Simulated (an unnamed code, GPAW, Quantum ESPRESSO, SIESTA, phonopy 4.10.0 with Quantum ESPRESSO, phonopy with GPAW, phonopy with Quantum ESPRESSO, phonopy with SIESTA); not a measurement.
# InH (Fm-3m): phonons from several programs

How far do programs and bases agree on the phonons of InH (Fm-3m)?

Program: Quantum ESPRESSO 7.5. Level of theory: DFT LDA, plane waves, GBRV ultrasoft pseudopotentials (first level). Results are calculated unless marked as measured.

The structure was built from a prototype and need not be the compound's stable phase.

### 1. The structure

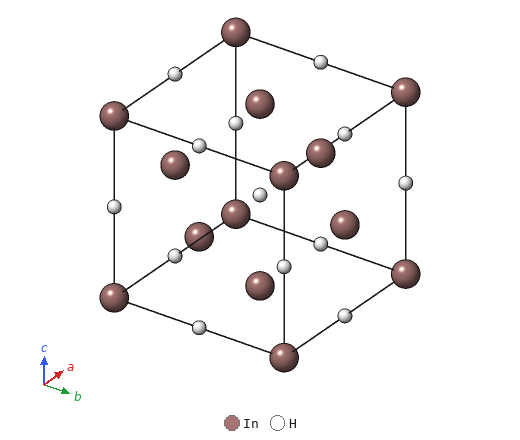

The cell as given, from a free direction (indium brown, hydrogen white). This picture shows the conventional cell, with its axes. Some periodic images of atoms are drawn too.

### 2. A probe with smearing

A cheap run with smearing and empty bands tells whether the crystal has a gap, which sets the smearing width and the k meshes later on.

This step: DFT LDA, scalar-relativistic, plane waves, PAW; PAW set soft_1 (unnamed code).

Input file input.yaml:

```yaml
crystal:
  lattice:
    - [0.0, 2.7, 2.7]
    - [2.7, 0.0, 2.7]
    - [2.7, 2.7, 0.0]
  atoms:
    - { symbol: In, position: [0.0, 0.0, 0.0] }
    - { symbol: H, position: [0.5, 0.5, 0.5] }
kpoints:
  mp_grid: { grid: [6, 6, 6] }
hamiltonian:
  xc: lda
  pseudopotentials: { kind: paw, paw: { folder: soft_1 }, xc_functional: pbe }
scf:
  occupations: { method: gaussian, width: 0.1 }
output:
  forces: true
  stress: true
  eigenvalues: true
```

On the command line:

```
> dft run input.yaml --threads 4 --pin off --max-ram 9216MiB --backend cpu --events-out ev --progress --plain --runs-dir out
```

Numbers of over 12 decimals in the logs are rounded to 6 here.

The log of the run:

```text
Engine: dft, aarch64-unknown-linux-gnu
Pseudopotentials: kind: paw
Pseudopotential: In, paw, valence charge 13, recommended cutoff 420 eV (normal), soft_1/In.paw
Pseudopotential: H, paw, valence charge 1, recommended cutoff 420 eV (normal), soft_1/H.paw
Functional definition: SPW92
  exchange = slater_x
  correlation = pw_c
Crystal: 2 atoms, lattice volume = 39.366 Å³
Basis set: ecut = 420 eV, 749 PW (Γ)
Bands: 11, of which v1, the nominal top of the filled ones, is band 7 counted from 1 (6 counted from 0)
Symmetry: 48 space group operations
Space group: Fm-3m (ITA 225), of the structure as read, at distance tolerance 3.4e-5 Å
k-points: 16 of 216
Non-local potential: In, projectors of the file, l = 0: 2, l = 1: 2, l = 2: 2, l = 3: 1
Non-local potential: H, projectors of the file, l = 0: 2, l = 1: 1
PAW form: soft (Blöchl's): semilocal exchange-correlation on the pseudo side does not see the compensation charge
[...]
E_ewald      = -1076.986295
  E_core_change = 0.284535  (= ΣΔE_core)
  E_smearing   = -0.008024  (= −TS)
  E_closure    = -0.000000  (closes the sum)
  Σ components = -5471.614448   (vs F -5471.614448, Δ=0.00e0)
--- Forces (eV/Å), atoms counted from 1 ---
  atom   1  In     0.00000000    -0.00000000     0.00000000
  atom   2  H      0.00000000    -0.00000000     0.00000000
  max |Σ_I F_I| component: 3.71e-30 eV/Å
--- Stress (GPa, compression-positive) ---
       -7.050258      -0.000000       0.000000
        0.000000      -7.050258       0.000000
       -0.000000       0.000000      -7.050258
  P = ⅓ Tr σ = -7.0503 GPa (-70.503 kbar)
--- Band table (eV; the first three rows and the last of 16) ---
  k-point 0: bands = [... 3 lower, -8.4937, -8.4937, -2.5903, 8.3850, 12.4300, 12.4300, 12.4300, 16.2989]
  k-point 1: bands = [... 3 lower, -8.4922, -8.4922, -2.1536, 7.0712, 11.2043, 12.0616, 12.0616, 15.5179]
  k-point 2: bands = [... 3 lower, -8.4642, -8.4642, -0.8419, 4.1523, 10.1292, 11.5723, 11.5723, 15.0539]
  k-point 15: bands = [... 3 lower, -8.4663, -8.4324, 2.2511, 3.8173, 4.9357, 6.7139, 10.9255, 14.7365]
[key lines of the parts left out:]
SCF converged after 7 iterations
Free energy (F): -5471.614448 eV
Fermi energy:    5.643640 eV
```

Wall time 0.31 s (4 threads of Arm Neoverse V2, shared host); peak memory 0.25 GiB; 0.7 s of CPU time.

Numbers from this step:

* pressure: -7.050 GPa
* volume per atom: 19.68 Å³
* gap on the k-mesh: 0 eV

No gap opens on this mesh, so smearing is kept; the start stands at -7.1 GPa.

### 3. The level's own cell, Quantum ESPRESSO LDA

A level has its own equilibrium cell, which is sought here; levels that aren't relaxed below take the first one's cell. Plane waves with GBRV ultrasoft potentials: the basis doesn't move with the atoms and converges with the cutoff.

This step: DFT LDA, plane waves, GBRV ultrasoft pseudopotentials (Quantum ESPRESSO 7.5).

Input file relax.py:

```python
import os
import numpy as np
from ase.io import read, write
from ase.calculators.espresso import Espresso, EspressoProfile
from ase.constraints import FixSymmetry
from ase.optimize import BFGS
from ase.filters import FrechetCellFilter

def calculator(label):
    return Espresso(profile=EspressoProfile(command='mpirun -n 4 pw.x -nk 4', pseudo_dir=os.path.abspath('pseudo')), directory=label,
                    pseudopotentials={'In': 'In.upf', 'H': 'H.upf'}, kpts=(14, 14, 14),
                    input_data=dict(ecutwfc=54.0, ecutrho=324.0, occupations='smearing', smearing='fd', degauss=0.00735, conv_thr=1e-10,
                                    mixing_beta=0.7, electron_maxstep=200, tprnfor=True, tstress=True))

atoms = read('POSCAR')
atoms.set_constraint(FixSymmetry(atoms, symprec=1e-3))
atoms.calc = calculator('relax')
opt = BFGS(FrechetCellFilter(atoms), trajectory='relax.traj')
if not opt.run(fmax=0.002, steps=80):
    raise RuntimeError('relaxation not converged')
print('cell', atoms.cell.cellpar().round(4), 'volume per atom', round(atoms.get_volume() / len(atoms), 4))
```

Input file POSCAR:

```
In H 
 1.0000000000000000
     0.0000000000000000    2.7000000000000002    2.7000000000000002
     2.7000000000000002    0.0000000000000000    2.7000000000000002
     2.7000000000000002    2.7000000000000002    0.0000000000000000
 In  H  
   1   1
Direct
  0.0000000000000000  0.0000000000000000 -0.0000000000000000
  0.5000000000000000  0.5000000000000000  0.5000000000000000
```

On the command line:

```
> python relax.py
```

The log of the run:

```text
[clock times left out]
Step          Energy          fmax
BFGS:    0    -1825.560038        0.846136
BFGS:    1    -1825.590038        0.820940
BFGS:    2    -1825.887124        0.046884
BFGS:    3    -1825.887224        0.031244
BFGS:    4    -1825.887488        0.000637
cell [ 3.4217  3.4217  3.4217 60.     60.     60.    ] volume per atom 14.1642
```

The steps of the relaxation:

```
step  energy less that of the first step (eV)  volume (Å³)
   1                                   0.0000        39.37
   2                                  -0.0300        38.66
   3                                  -0.3271        28.64
   4                                  -0.3272        28.12
   5                                  -0.3274        28.33
```

```
conventional cell, symmetrised  before  after   change
                         a (Å)   5.400  4.839  -10.4 %
                         b (Å)   5.400  4.839  -10.4 %
                         c (Å)   5.400  4.839  -10.4 %
              volume (Å³/atom)   19.68  14.16  -28.0 %
```

Final coordinates:

```
In H
1.0
     0.00000    2.41953    2.41953
     2.41953    0.00000    2.41953
     2.41953    2.41953    0.00000
In H
1 1
Direct
  0.00000 0.00000 0.00000
  0.50000 0.50000 0.50000
```

Worked out from the results:

```
volume per atom : 14.16 Å³
```

The cutoff is raised for this step, since the stress converges more slowly than the forces and a low one would shrink the cell.

### 4. Displaced cells, Quantum ESPRESSO LDA (own cell)

Moving one atom of a 2×2×2 supercell by 0.02 Å and reading all forces gives a row of force constants; symmetry keeps the number of cells small.

Input file forces.py:

```python
import os
import numpy as np
from ase.io import read, write
from ase.calculators.espresso import Espresso, EspressoProfile
from glob import glob

def calculator(label):
    return Espresso(profile=EspressoProfile(command='mpirun -n 4 pw.x -nk 4', pseudo_dir=os.path.abspath('pseudo')), directory=label,
                    pseudopotentials={'In': 'In.upf', 'H': 'H.upf'}, kpts=(6, 6, 6),
                    input_data=dict(ecutwfc=40.0, ecutrho=240.0, occupations='smearing', smearing='fd', degauss=0.00735, conv_thr=1e-10,
                                    mixing_beta=0.7, electron_maxstep=200, tprnfor=True, tstress=False))

forces = []
for name in sorted(glob('POSCAR-*')):
    atoms = read(name, format='vasp')
    atoms.calc = calculator(name.replace('POSCAR', 'disp'))
    forces.append(atoms.get_forces())
    print(name, 'energy', round(atoms.get_potential_energy(), 6), 'eV  largest force', round(float(abs(forces[-1]).max()), 5), 'eV/A', flush=True)
np.save('forces.npy', np.array(forces))
```

Input file POSCAR:

```
In H 
 1.0000000000000000
     0.0000000000000000    2.4195298000000007    2.4195298000000003
     2.4195298000000003    0.0000000000000000    2.4195298000000007
     2.4195298000000003    2.4195298000000007    0.0000000000000000
 In  H  
   1   1
Direct
  0.0000000000000000  0.0000000000000000  0.0000000000000000
  0.4999999999999999  0.5000000000000000  0.5000000000000001
```

Input file displace.py:

```python
import phonopy
from phonopy.interface.calculator import read_crystal_structure, write_supercells_with_displacements

cell, info = read_crystal_structure('POSCAR', interface_mode='vasp')
ph = phonopy.Phonopy(cell, supercell_matrix=[2, 2, 2], primitive_matrix='P')
ph.generate_displacements(distance=0.02)
write_supercells_with_displacements('vasp', ph.supercell, ph.supercells_with_displacements)
ph.save('phonopy_disp.yaml')
print(len(ph.supercells_with_displacements), 'displaced supercells of', len(ph.supercell), 'atoms')
```

On the command line:

```
> python displace.py
> python forces.py
```

The log of the run:

```text
POSCAR-001 energy -14606.701194 eV  largest force 0.02782 eV/A
POSCAR-002 energy -14606.701775 eV  largest force 0.01379 eV/A
```

The largest force components lie between 0.014 and 0.028 eV/Å. The forces are taken at 40 Ry, well under the cutoff of the relaxation, so they carry a larger basis error.

### 5. Force constants by phonopy, Quantum ESPRESSO LDA (own cell)

Forces over shifts give the constants, symmetry fills in the rest, and the drift of the forces is removed so that the acoustic modes vanish at Γ. Only wavevectors that fit the supercell are exact.

Input file phonons.py:

```python
import numpy as np
import phonopy

ph = phonopy.load('phonopy_disp.yaml', produce_fc=False, is_nac=False)
f = np.load('forces.npy')
ph.forces = f - f.mean(axis=1, keepdims=True)
ph.produce_force_constants()
ph.symmetrize_force_constants()
ph.run_mesh([2, 2, 2], is_gamma_center=True)
for q, w, x in zip(ph.mesh.qpoints, ph.mesh.weights, ph.mesh.frequencies):
    print('q', np.round(q, 4), 'weight', w, 'THz', np.round(x, 3))
ph.run_mesh([15, 15, 15], is_gamma_center=True)
ph.run_thermal_properties(temperatures=[100, 300], cutoff_frequency=0.05)
for t, F, S, C in zip(*ph.thermal_properties.thermal_properties):
    print(f'T {t:.0f} K  F {F:.3f} kJ/mol  S {S:.3f} J/K/mol  Cv {C:.3f} J/K/mol')
```

On the command line:

```
> python phonons.py
```

The log of the run:

```text
q [0. 0. 0.] weight 1 THz [-7.461 -7.461 -7.461 -0.    -0.     0.   ]
q [-0.5  0.   0. ] weight 4 THz [-23.293   0.389   0.389   3.495   5.099   5.099]
q [-0.5 -0.5  0. ] weight 3 THz [-26.997 -15.068 -15.068   2.192   2.192   3.026]
T 100 K  F -0.253 kJ/mol  S 28.731 J/K/mol  Cv 22.031 J/K/mol
T 300 K  F -8.978 kJ/mol  S 54.228 J/K/mol  Cv 23.817 J/K/mol
```

Numbers from this step:

- share of modes beyond 3i cm⁻¹ on the dense interpolated mesh: 0.5088
- lowest frequency on the path: -900.5 cm⁻¹
- highest optical zone-centre mode (no LO-TO term): -248.9 cm⁻¹
- lowest optical zone-centre mode: -248.9 cm⁻¹
- lowest mode on the q mesh (acoustic ones at the zone centre apart): -900.5 cm⁻¹

No LO-TO term; unit eigenvectors of the mass-weighted matrix. Modes at Γ, with each element's share of the kinetic energy (negative means imaginary):

```
mode  frequency (cm⁻¹)  symmetry  In %  H %
   1            -248.9       T1u     1   99
   2            -248.9       T1u     1   99
   3            -248.9       T1u     1   99
   4               0.0       T1u    99    1
   5               0.0       T1u    99    1
   6               0.0       T1u    99    1
```

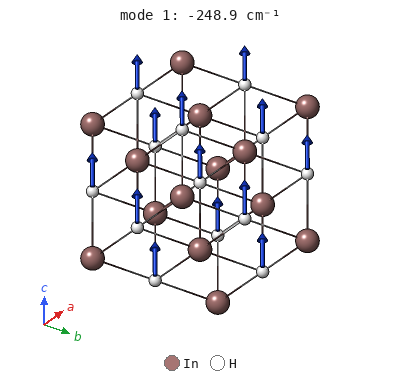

Displacement patterns of mode 1 at Γ; arrows are exaggerated. Some periodic images of atoms are drawn too.

Frequencies (cm⁻¹) at each irreducible wavevector; negative means imaginary. Frequencies by wavevector:

```
q (fractions)  star  mode 1  mode 2  mode 3  mode 4  mode 5  mode 6
        0 0 0     1  -248.9  -248.9  -248.9       0       0       0
     -0.5 0 0     4    -777   12.98   12.98   116.6   170.1   170.1
  -0.5 -0.5 0     3  -900.5  -502.6  -502.6   73.13   73.13   100.9
```

Phonopy, no LO-TO term. The phonon branches at the labelled points (cm⁻¹):

```
    point  branch 1  branch 2  branch 3  branch 4  branch 5  branch 6
        Γ      -249      -249      -249         0         0         0
        X      -900      -503      -503        73        73       101
        U      -775      -608      -398        58        87        93
jump to K      -775      -608      -398        58        87        93
        Γ      -249      -249      -249         0         0         0
        L      -777        13        13       117       170       170
        W      -691      -691      -445        67        87        87
        X      -900      -503      -503        73        73       101
```

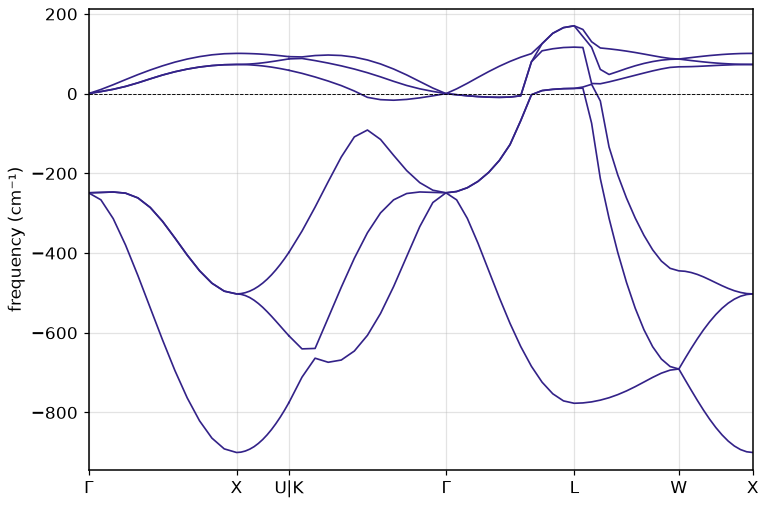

Phonon branches along the path.

The phonon density of states has structure finer than the step of the table below, so its rows give means over 50 cm⁻¹, whole bins alone (the curve runs from -908 to 184 cm⁻¹). Peaks (cm⁻¹: height): H -742.8: 0.00838, -358.5: 0.00532, -248.7: 0.00635, -180.1: 0.00408, 108.2: 0.0012; In 60.1: 0.0341, 94.5: 0.0345.

Phonopy on the run's constants, 21x21x21 mesh, Gaussian sigma 7.8 cm-1. Phonon density of states against wavenumber; means over each step; values in 1/cm⁻¹/cell:

```
wavenumber (cm⁻¹)        H       In
             -850  0.00100        0
             -800  0.00199        0
             -750  0.00701        0
             -700  0.00501        0
             -650  0.00284        0
             -600  0.00306        0
             -550  0.00326        0
             -500  0.00350   3.5e-6
             -450  0.00455   1.0e-5
             -400  0.00448   1.0e-5
             -350  0.00444   1.0e-5
             -300  0.00412   1.0e-5
             -250  0.00499   1.3e-5
             -200  0.00331   1.4e-5
             -150  0.00254   2.4e-5
             -100  0.00141   5.0e-5
              -50   5.6e-4   3.7e-4
                0   1.3e-4  0.00788
               50   3.9e-4   0.0286
              100   8.2e-4   0.0228
              150   3.5e-4   2.0e-4
```

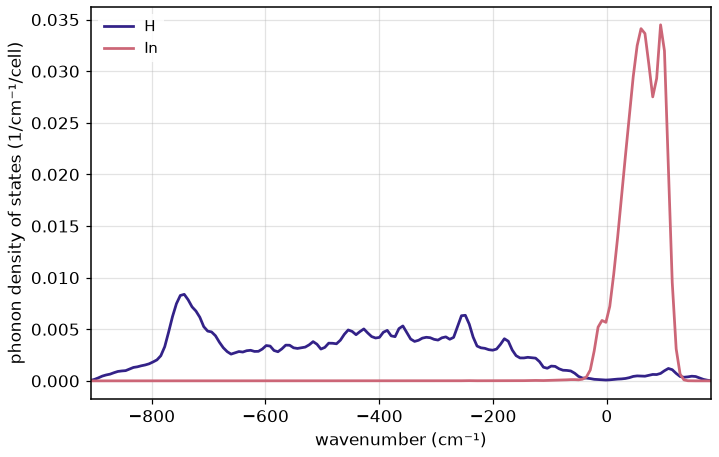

Phonon density of states, plotted against wavenumber.

The thermal lines of the log leave the imaginary modes out and are not taken as results.

The lowest mode on the 2×2×2 mesh, acoustic ones at Γ apart, is imaginary, 901i cm⁻¹.

### 6. The level's own cell, GPAW LDA

A level has its own equilibrium cell, which is sought here; levels that aren't relaxed below take the first one's cell. Plane waves don't move with the atoms and converge with the cutoff; the PAW setups add fixed atomic parts.

This step: DFT LDA, scalar-relativistic, plane waves, GPAW PAW setups (GPAW 26.7.0).

Input file relax.py:

```python
import os
import numpy as np
from ase.io import read, write
from gpaw import GPAW, PW, FermiDirac
from ase.constraints import FixSymmetry
from ase.optimize import BFGS
from ase.filters import FrechetCellFilter

def calculator(label):
    return GPAW(mode=PW(850), xc='LDA', kpts={'size': (16, 16, 16), 'gamma': True}, occupations=FermiDirac(0.1),
                convergence={'forces': 1e-4, 'density': 1e-7}, maxiter=200, txt=label + '.txt')

atoms = read('POSCAR')
atoms.set_constraint(FixSymmetry(atoms, symprec=1e-3))
atoms.calc = calculator('relax')
opt = BFGS(FrechetCellFilter(atoms), trajectory='relax.traj')
if not opt.run(fmax=0.002, steps=80):
    raise RuntimeError('relaxation not converged')
print('cell', atoms.cell.cellpar().round(4), 'volume per atom', round(atoms.get_volume() / len(atoms), 4))
```

POSCAR is that of step 4.

On the command line:

```
> mpirun -n 4 gpaw python relax.py
```

The log of the run:

```text
[clock times left out]
Step          Energy          fmax
BFGS:    0       -6.083700        0.008032
BFGS:    1       -6.083701        0.007270
BFGS:    2       -6.083709        0.000025
cell [ 3.4197  3.4197  3.4197 60.     60.     60.    ] volume per atom 14.1385
cell [ 3.4197  3.4197  3.4197 60.     60.     60.    ] volume per atom 14.1385
cell [ 3.4197  3.4197  3.4197 60.     60.     60.    ] volume per atom 14.1385
cell [ 3.4197  3.4197  3.4197 60.     60.     60.    ] volume per atom 14.1385
```

Little changed from the start: no atom moved by 0.005 Å and no cell edge by 0.1 %.

Numbers from this step:

```yaml
volume_per_atom: 14.14 Å³
```

Its volume is 0.2 % below that of the first level. The cutoff is raised for this step, since the stress converges more slowly than the forces and a low one would shrink the cell.

### 7. Forces on displaced supercells, GPAW LDA (own cell)

Input file forces.py:

```python
import os
import numpy as np
from ase.io import read, write
from gpaw import GPAW, PW, FermiDirac
from glob import glob
from ase.parallel import parprint, world

def calculator(label):
    return GPAW(mode=PW(650), xc='LDA', kpts={'size': (7, 7, 7), 'gamma': True}, occupations=FermiDirac(0.1),
                convergence={'forces': 1e-4, 'density': 1e-7}, maxiter=200, txt=label + '.txt')

forces = []
for name in sorted(glob('POSCAR-*')):
    atoms = read(name, format='vasp')
    atoms.calc = calculator(name.replace('POSCAR', 'disp'))
    forces.append(atoms.get_forces())
    parprint(name, 'energy', round(atoms.get_potential_energy(), 6), 'eV  largest force', round(float(abs(forces[-1]).max()), 5), 'eV/A', flush=True)
if world.rank == 0:
    np.save('forces.npy', np.array(forces))
```

Input file POSCAR:

```
In H 
 1.0000000000000000
     0.0000000000000000    2.4180667000000007    2.4180667000000007
     2.4180667000000007    0.0000000000000000    2.4180667000000007
     2.4180667000000007    2.4180667000000007    0.0000000000000000
 In  H  
   1   1
Direct
  0.0000000000000000  0.0000000000000000 -0.0000000000000000
  0.5000000000000000  0.5000000000000000  0.5000000000000000
```

displace.py is that of step 4.

On the command line:

```
> python displace.py
> mpirun -n 4 gpaw python forces.py
```

The log of the run:

```text
POSCAR-001 energy -48.582369 eV  largest force 0.026 eV/A
POSCAR-002 energy -48.58296 eV  largest force 0.01592 eV/A
```

Worked out from the results:

| Quantity | Value |
| --- | --- |
| net force left over, by displaced cell | 0, 0 eV/Å |

The largest force components lie between 0.016 and 0.026 eV/Å. The forces are taken at 650 eV, well under the cutoff of the relaxation, so they carry a larger basis error.

(Part 1 of 2 ends here.)

[Host names and launcher messages were left out of these logs when they were recorded.]

[Logs are printed without paths, hosts, clocks, repeated set-up lines and the standing remarks that a program may print on its own settings, such as how far it seeks lower states.]

[Hosts, paths, dates, database ids (printed as entryN), source tags and the programs' standing remarks are cut or masked in the printed files.]
